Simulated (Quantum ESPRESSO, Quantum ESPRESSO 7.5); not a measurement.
# puckered GeSe, 1 layer against a metal electrode: a series in the charge of the slab

Aim: how the results for puckered GeSe, 1 layer against a metal electrode change with the charge of the slab.

Main program and level: Quantum ESPRESSO 7.5; plane-wave DFT, PBE, GBRV ultrasoft pseudopotentials (geometry by pw.x at PBE-D3(BJ), GBRV ultrasoft).

### Step 1. The structure

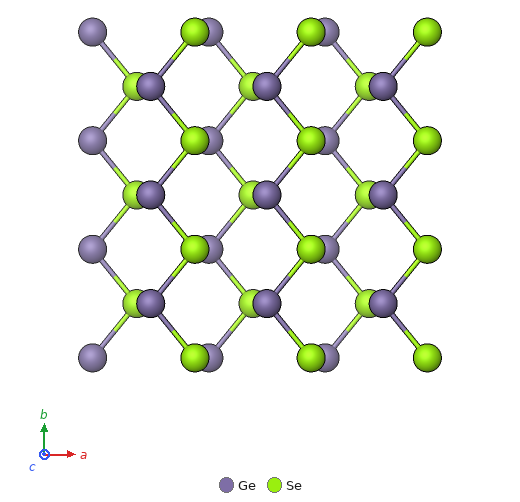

The starting structure, seen from above (germanium purple, selenium green). 3×3×1 cells are drawn. Some periodic images of atoms are drawn too.

The cell holds 4 atoms: 2 Ge and 2 Se. Its edges and angles: a = 4.260 Å, b = 3.980 Å, c = 18.596 Å, α = 90.0°, β = 90.0°, γ = 90.0°. It derives from GeSe. Vacuum lies along c.

Set-up: The slab is relaxed neutral under PBE-D3(BJ), then held. ESM with bc3: vacuum below and a metal electrode about 6 Å above the top atoms. Fermi-Dirac smearing of 0.004 Ry and a dense mesh. Charges are set per cell from the starting area.

Members 2, 3, 4.5, 6, 7 and 8 took the same steps and show in the table alone.

### Step 2. Relaxing cell and ions of the reference

What the set-up leaves free in this member is relaxed.

File ref.relax.in:

```
&control
  prefix = 'ref.relax'
  outdir = './out'
  pseudo_dir = './pseudo'
  nstep = 80
  forc_conv_thr = 0.0004
  calculation = 'vc-relax'
  etot_conv_thr = 1e-06
/
&system
  ibrav = 0
  nat = 4
  ntyp = 2
  ecutwfc = 50
  ecutrho = 250
  vdw_corr = 'grimme-d3'
  dftd3_version = 4
  occupations = 'smearing'
  smearing = 'fd'
  degauss = 0.004
/
&electrons
  conv_thr = 1e-09
  mixing_beta = 0.4
  electron_maxstep = 120
  mixing_mode = 'plain'
/
&ions
/
&cell
  cell_dofree = '2Dxy'
  press_conv_thr = 0.3
/
ATOMIC_SPECIES
  Ge  72.6300  ge_pbe_v1.4.uspp.F.UPF
  Se  78.9710  se_pbe_v1.uspp.F.UPF
CELL_PARAMETERS angstrom
  4.26000000000000 0.00000000000000 0.00000000000000
  0.00000000000000 3.98000000000000 0.00000000000000
  0.00000000000000 0.00000000000000 18.59600000000000
ATOMIC_POSITIONS crystal
  Ge  0.060000000000 0.000000000000 0.430200043020
  Se  0.440000000000 0.500000000000 0.435577543558
  Se  0.940000000000 0.000000000000 0.564422456442
  Ge  0.560000000000 0.500000000000 0.569799956980
K_POINTS automatic
  8 8 1 0 0 0
```

Run with:

```console
OMP_NUM_THREADS=1 mpirun -n 4 pw.x -nk 4 -in ref.relax.in > ref.relax.out
```

What it wrote:

```text
Program PWSCF v.7.5 starts
[citation notice left out]

     Parallel version (MPI & OpenMP), running on       4 processor cores
     Number of MPI processes:                 4
     Threads/MPI process:                     1

     MPI processes distributed on     1 nodes
[...]
Current dimensions of program PWSCF are:
     Max number of different atomic species (ntypx) = 10
     Max number of k-points (npk) =  40000
     Max angular momentum in pseudopotentials (lmaxx) =  4
     Message from routine setup:
     using ibrav=0 with symmetry is DISCOURAGED, use correct ibrav instead

     K-points division:     npool     =       4
     Subspace diagonalization in iterative solution of the eigenvalue problem:
     a serial algorithm will be used

     G-vector sticks info
     --------------------
     sticks:   dense  smooth     PW     G-vecs:    dense   smooth      PW
     Sum        1201     953    281               142033   101487   16077

     Using Slab Decomposition

     bravais-lattice index     =            0
     lattice parameter (alat)  =       8.0502  a.u.
     unit-cell volume          =    2127.6922 (a.u.)^3
     number of atoms/cell      =            4
     number of atomic types    =            2
     number of electrons       =        40.00
     number of Kohn-Sham states=           24
     kinetic-energy cutoff     =      50.0000  Ry
     charge density cutoff     =     250.0000  Ry
     scf convergence threshold =      1.0E-09
     mixing beta               =       0.4000
     number of iterations used =            8  plain     mixing
     energy convergence thresh.=      1.0E-06
     force convergence thresh. =      4.0E-04
     press convergence thresh. =      3.0E-01
     Exchange-correlation= SLA  PW   PBE  PBE
                           (   1   4   3   4   0   0   0)
     nstep                     =           80

     celldm(1)=   8.050233  celldm(2)=   0.000000  celldm(3)=   0.000000
     celldm(4)=   0.000000  celldm(5)=   0.000000  celldm(6)=   0.000000

     crystal axes: (cart. coord. in units of alat)
               a(1) = (   1.000000   0.000000   0.000000 )
               a(2) = (   0.000000   0.934272   0.000000 )
               a(3) = (   0.000000   0.000000   4.365258 )

     reciprocal axes: (cart. coord. in units 2 pi/alat)
               b(1) = (  1.000000  0.000000  0.000000 )
               b(2) = (  0.000000  1.070352  0.000000 )
               b(3) = (  0.000000  0.000000  0.229082 )

     PseudoPot. # 1 for Ge read from file:
     ./pseudo/ge_pbe_v1.4.uspp.F.UPF
     Pseudo is Ultrasoft + core correction, Zval = 14.0
     Generated by new atomic code, or converted to UPF format
     Using radial grid of  873 points,  6 beta functions with:
                l(1) =   0
                l(2) =   0
                l(3) =   1
                l(4) =   1
                l(5) =   2
                l(6) =   2
     Q(r) pseudized with  8 coefficients,  rinner =    1.400   1.400   1.400
                                                       1.400   1.400

     PseudoPot. # 2 for Se read from file:
     ./pseudo/se_pbe_v1.uspp.F.UPF
     Pseudo is Ultrasoft + core correction, Zval =  6.0
     Generated by new atomic code, or converted to UPF format
     Using radial grid of  877 points,  6 beta functions with:
                l(1) =   0
                l(2) =   0
                l(3) =   1
                l(4) =   1
                l(5) =   2
                l(6) =   2
     Q(r) pseudized with  8 coefficients,  rinner =    1.300   1.300   1.300
                                                       1.300   1.300

     atomic species   valence    mass     pseudopotential
     Ge               14.00    72.63000     Ge( 1.00)
     Se                6.00    78.97100     Se( 1.00)

      4 Sym. Ops. (no inversion) found ( 2 have fractional translation)

   Cartesian axes

     site n.     atom                  positions (alat units)
         1        Ge     tau(   1) = (   0.0600000   0.0000000   1.8779343  )
         2        Se     tau(   2) = (   0.4400000   0.4671362   1.9014085  )
         3        Se     tau(   3) = (   0.9400000   0.0000000   2.4638498  )
         4        Ge     tau(   4) = (   0.5600000   0.4671362   2.4873239  )

     --------------------------------------------
     DFT-D3 Dispersion Correction (3-body terms):
     --------------------------------------------
       Reference C6 values for interpolation:

         atom   Coordination number   C6
         Ge         0.000           727.09
         Ge         0.943           633.70
         Ge         1.945           573.31
         Ge         2.919           459.90
         Ge         3.897           360.58
         Se         0.000           427.35
         Se         0.990           427.57
         Se         1.981           421.05

       Values used:

         atom   Coordination number  R0_AB[au]  C6      C8
         Ge         3.096            3.649    451.94  41624.87
         Se         3.145            3.332    421.05  29958.36
         Se         3.145            3.332    421.05  29958.36
         Ge         3.096            3.649    451.94  41624.87

         Molecular C6 ( Ry / a.u.^6 ) =      6968.63

     number of k points=    25  Fermi-Dirac smearing, width (Ry)=  0.0040
                       cart. coord. in units 2pi/alat
        k(    1) = (   0.0000000   0.0000000   0.0000000), wk =   0.0312500
        k(    2) = (   0.0000000   0.1337940   0.0000000), wk =   0.0625000
        k(    3) = (   0.0000000   0.2675879   0.0000000), wk =   0.0625000
        k(    4) = (   0.0000000   0.4013819   0.0000000), wk =   0.0625000
        k(    5) = (   0.0000000  -0.5351759   0.0000000), wk =   0.0312500
        k(    6) = (   0.1250000   0.0000000   0.0000000), wk =   0.0625000
        k(    7) = (   0.1250000   0.1337940   0.0000000), wk =   0.1250000
        k(    8) = (   0.1250000   0.2675879   0.0000000), wk =   0.1250000
        k(    9) = (   0.1250000   0.4013819   0.0000000), wk =   0.1250000
        k(   10) = (   0.1250000  -0.5351759   0.0000000), wk =   0.0625000
[...]
k(   25) = (  -0.5000000  -0.5351759   0.0000000), wk =   0.0312500

     Dense  grid:   142033 G-vectors     FFT dimensions: (  48,  40, 180)

     Smooth grid:   101487 G-vectors     FFT dimensions: (  40,  36, 160)

     Estimated max dynamical RAM per process >     252.78 MB

     Estimated total dynamical RAM >     907.09 MB

     Initial potential from superposition of free atoms

     starting charge      39.9981, renormalised to      40.0000

[...]
Ge               0.5549313731        0.5000000000        0.5697588398

[...]
NEW-OLD atomic charge density approx. for the potential
     New effective cutoffs (rho, wfc):  249.83   49.99

     negative rho (up, down):  4.412E-04 0.000E+00

     total cpu time spent up to now is       49.8 secs

     per-process dynamical memory:   144.0 Mb

     Self-consistent Calculation

     iteration #  1     ecut=    50.00 Ry     beta= 0.40
     Davidson diagonalization with overlap
     ethr =  1.00E-06,  avg # of iterations =  5.4

     negative rho (up, down):  4.397E-04 0.000E+00

     total cpu time spent up to now is       53.3 secs

     total energy              =    -514.63029700 Ry
     estimated scf accuracy    <       0.00004968 Ry

[...]
iteration #  7     ecut=    50.00 Ry     beta= 0.40
[...]
negative rho (up, down):  4.408E-04 0.000E+00

[...]
End of self-consistent calculation

[...]
the Fermi energy is    -0.6113 ev

!    total energy              =    -514.63031260 Ry
     estimated scf accuracy    <          8.1E-11 Ry
     smearing contrib. (-TS)   =      -0.00000004 Ry
     internal energy E=F+TS    =    -514.63031257 Ry

     The total energy is F=E-TS. E is the sum of the following terms:
     one-electron contribution =   -1370.38768421 Ry
     hartree contribution      =     704.62192884 Ry
     xc contribution           =    -175.80302878 Ry
     ewald contribution        =     327.00701601 Ry
     DFT-D3 Dispersion         =      -0.06854443 Ry

     convergence has been achieved in   7 iterations

     negative rho (up, down):  4.408E-04 0.000E+00

     Forces acting on atoms (cartesian axes, Ry/au):

     atom    1 type  1   force =    -0.01124102    0.00000000    0.00195387
     atom    2 type  2   force =     0.01124102    0.00000000   -0.00289982
     atom    3 type  2   force =     0.01124102    0.00000000    0.00289982
     atom    4 type  1   force =    -0.01124102   -0.00000000   -0.00195387

     Total force =     0.023019     Total SCF correction =     0.000020

     Computing stress (Cartesian axis) and pressure

     negative rho (up, down):  4.408E-04 0.000E+00
          total   stress  (Ry/bohr**3)                   (kbar)     P=        1.02
   0.00002514   0.00000000   0.00000000            3.70        0.00        0.00
   0.00000000  -0.00000492   0.00000000            0.00       -0.72        0.00
   0.00000000   0.00000000   0.00000049            0.00        0.00        0.07

     Energy error            =      1.2E-03 Ry
     Gradient error          =      1.1E-02 Ry/Bohr
     Cell gradient error     =      3.7E+00 kbar

     number of scf cycles    =   3
     number of bfgs steps    =   2

     enthalpy           old  =    -514.6290634868 Ry
     enthalpy           new  =    -514.6303126046 Ry

     CASE: enthalpy          _new < enthalpy          _old

     new trust radius        =       0.0326002343 bohr
     new conv_thr            =       0.0000000003 Ry

     new unit-cell volume =   2137.56956 a.u.^3 (   316.75513 Ang^3 )
     density =      1.58949 g/cm^3

CELL_PARAMETERS (angstrom)
   4.278521517   0.000000000   0.000000000
   0.000000000   3.981167021   0.000000000
   0.000000000   0.000000000  18.596000000

ATOMIC_POSITIONS (crystal)
Ge               0.0509989038       -0.0000000000        0.4303664852
Se               0.4490010962        0.5000000000        0.4351692308
Se               0.9490010962        0.0000000000        0.5648307692
Ge               0.5509989038        0.5000000000        0.5696335148

[...]
NEW-OLD atomic charge density approx. for the potential
     New effective cutoffs (rho, wfc):  249.84   49.99

     negative rho (up, down):  4.460E-04 0.000E+00

     total cpu time spent up to now is       70.9 secs

     per-process dynamical memory:   144.0 Mb

[...]
!    total energy              =    -514.63151686 Ry
[...]
Total force =     0.012918     Total SCF correction =     0.000024
[...]
number of bfgs steps    =   3
[...]
new trust radius        =       0.0382493826 bohr
[...]
!    total energy              =    -514.63211187 Ry
[...]
Total force =     0.007171     Total SCF correction =     0.000004
[...]
number of bfgs steps    =   4
[...]
new trust radius        =       0.0120030522 bohr
[...]
!    total energy              =    -514.63222928 Ry
[...]
Total force =     0.007329     Total SCF correction =     0.000018
[...]
number of bfgs steps    =   5
[...]
new trust radius        =       0.0132049664 bohr
[...]
!    total energy              =    -514.63237962 Ry
[...]
Total force =     0.007607     Total SCF correction =     0.000025
[...]
number of bfgs steps    =   6
[...]
new trust radius        =       0.0198063450 bohr
[...]
!    total energy              =    -514.63353878 Ry
[...]
Total force =     0.000904     Total SCF correction =     0.000004
[...]
number of bfgs steps    =  21
[...]
new trust radius        =       0.0042929673 bohr
[...]
!    total energy              =    -514.63354198 Ry
[...]
Total force =     0.001007     Total SCF correction =     0.000013
[...]
number of bfgs steps    =  22
[...]
new trust radius        =       0.0064419709 bohr
[...]
Self-consistent Calculation

     iteration #  1     ecut=    50.00 Ry     beta= 0.40
     Davidson diagonalization with overlap
     ethr =  1.00E-06,  avg # of iterations =  2.0

     Threshold (ethr) on eigenvalues was too large:
     Diagonalizing with lowered threshold

     Davidson diagonalization with overlap
     ethr =  2.71E-10,  avg # of iterations =  5.5

     negative rho (up, down):  4.427E-04 0.000E+00

     total cpu time spent up to now is      505.5 secs

     total energy              =    -514.63354661 Ry
     estimated scf accuracy    <       0.00000009 Ry

[...]
iteration #  6     ecut=    50.00 Ry     beta= 0.40
[...]
negative rho (up, down):  4.429E-04 0.000E+00

[...]
End of self-consistent calculation

          k = 0.0000 0.0000 0.0000 ( 12685 PWs)   bands (ev):

   -25.6069 -25.6041 -25.6010 -25.6001 -25.5908 -25.5826 -25.5769 -25.5723
   -25.5721 -25.5663 -15.1816 -13.8019  -8.3853  -6.9520  -4.9519  -4.5307
    -4.2740  -2.9161  -2.8751  -1.7733   0.5366   1.7581   2.4461   3.0953

          k = 0.0000 0.1348 0.0000 ( 12719 PWs)   bands (ev):

   -25.6063 -25.6046 -25.6013 -25.5996 -25.5904 -25.5828 -25.5770 -25.5728
   -25.5716 -25.5662 -15.0836 -13.7618  -8.6064  -7.2109  -4.9586  -4.4862
    -4.1610  -3.0391  -2.4958  -1.8195   0.5608   2.1254   2.1987   2.5334

          k = 0.0000 0.2696 0.0000 ( 12701 PWs)   bands (ev):

   -25.6058 -25.6058 -25.6010 -25.5982 -25.5893 -25.5835 -25.5771 -25.5740
   -25.5703 -25.5662 -14.8047 -13.6889  -9.0870  -7.9029  -4.7940  -4.2752
    -3.8421  -2.9596  -2.0145  -1.9749   0.7123   1.0124   1.5897   2.3045

          k = 0.0000 0.4044 0.0000 ( 12637 PWs)   bands (ev):

   -25.6069 -25.6066 -25.5991 -25.5973 -25.5878 -25.5847 -25.5770 -25.5754
   -25.5687 -25.5664 -14.3986 -13.7211  -9.4203  -8.7078  -4.3895  -3.8948
    -3.5000  -2.9233  -2.2106  -1.5736   0.1671   0.7985   1.0041   1.5015

          k = 0.0000-0.5392 0.0000 ( 12604 PWs)   bands (ev):

   -25.6072 -25.6072 -25.5976 -25.5976 -25.5862 -25.5862 -25.5765 -25.5765
   -25.5673 -25.5673 -13.9811 -13.
[key lines of the parts left out:]
total energy              =    -514.63354662 Ry
the Fermi energy is    -0.4381 ev
convergence has been achieved in   5 iterations
```

It took 11 min on 4 MPI ranks of AMD EPYC 9R14 (Zen 4), shared host; peak memory 1.1 GiB.

Step by step (22 of 29):

| step | energy less that of the first step (eV) | largest force (eV/Å) | volume (Å³) |
| --- | --- | --- | --- |
| 1 | 0.0000 | 0.5067 | 315.29 |
| 2 | -0.0204 | 0.4029 | 315.79 |
| 4 | -0.0537 | 0.1674 | 316.76 |
| 5 | -0.0618 | 0.1062 | 317.07 |
| 6 | -0.0634 | 0.1056 | 316.87 |
| 8 | -0.0686 | 0.1082 | 315.59 |
| 9 | -0.0725 | 0.1204 | 314.23 |
| 10 | -0.0762 | 0.1191 | 312.06 |
| 12 | -0.0791 | 0.0540 | 311.09 |
| 13 | -0.0796 | 0.0356 | 311.30 |
| 14 | -0.0801 | 0.0285 | 311.69 |
| 16 | -0.0807 | 0.0388 | 312.38 |
| 17 | -0.0809 | 0.0312 | 312.54 |
| 18 | -0.0811 | 0.0141 | 312.81 |
| 20 | -0.0812 | 0.0083 | 312.95 |
| 21 | -0.0812 | 0.0111 | 312.94 |
| 22 | -0.0812 | 0.0126 | 312.91 |
| 24 | -0.0814 | 0.0144 | 312.78 |
| 25 | -0.0814 | 0.0143 | 312.67 |
| 26 | -0.0815 | 0.0124 | 312.49 |
| 28 | -0.0816 | 0.0040 | 312.25 |
| 29 | -0.0814 | 0.0040 | 312.25 |

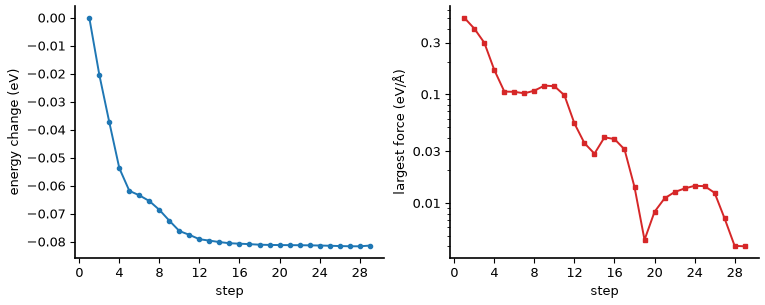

Energy and largest force along the relaxation.

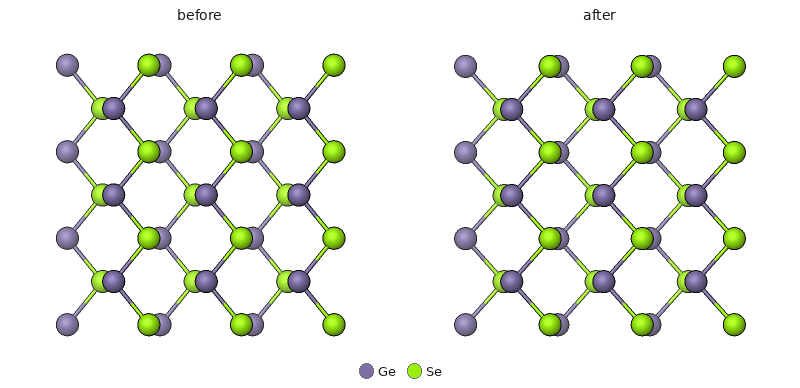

The structure before and after the relaxation, drawn at the same scale.

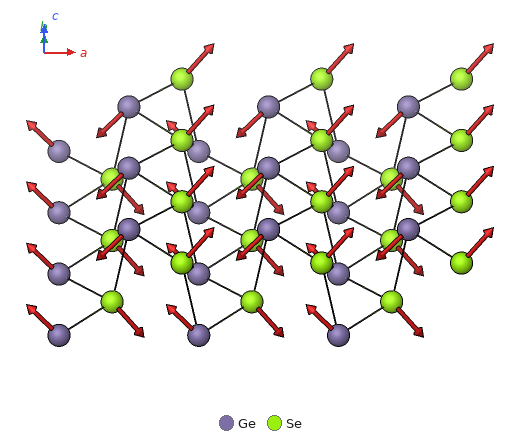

Displacements in the relaxation, exaggerated, measured against the changing cell; the longest in the cell stands for 0.13 Å. 3×3×1 cells are drawn. Some periodic images of atoms are drawn too.

| cell as run | before | after | change |
| --- | --- | --- | --- |
| a (Å) | 4.260 | 4.238 | -0.5 % |
| b (Å) | 3.980 | 3.962 | -0.4 % |

The atoms that moved most (Å, along periodic axes as changes of fractional coordinates times the final cell, across vacuum about the mean position):

| atom | dx | dy | dz | length |
| --- | --- | --- | --- | --- |
| Se3 | 0.079 | 0.000 | 0.100 | 0.127 |
| Se2 | 0.079 | 0.000 | -0.100 | 0.127 |
| Ge4 | -0.079 | 0.000 | -0.086 | 0.117 |
| Ge1 | -0.079 | 0.000 | 0.086 | 0.117 |

The relaxed structure:

```xyz
4
Lattice="4.2378 0.0000 0.0000 0.0000 3.9622 0.0000 0.0000 0.0000 18.5960" Properties=species:S:1:pos:R:3
Ge    0.1750    0.0000    8.0855
Se    1.9439    1.9811    8.0002
Se    4.0628    0.0000   10.5958
Ge    2.2939    1.9811   10.5105
```

 The last row is no step: it is a fresh SCF in the final cell with a new plane-wave basis, +0 meV from the row before.

Numbers from this step:

- free energy: -7001.9461 eV
- Fermi energy: -0.4327 eV

(Continued in part 2 of 2.)

[Logs are printed without paths, hosts, clocks, repeated set-up lines and the standing remarks that a program may print on its own settings, such as how far it seeks lower states.]

[Hosts, paths, dates, database ids (printed as entryN), source tags and the programs' standing remarks are cut or masked in the printed files.]

[Maps of the electrostatic potential energy from the unnamed code leave out the sawtooth potential of an applied field or a dipole correction, so their vacuum need not be flat; planar profiles and work functions include it.]
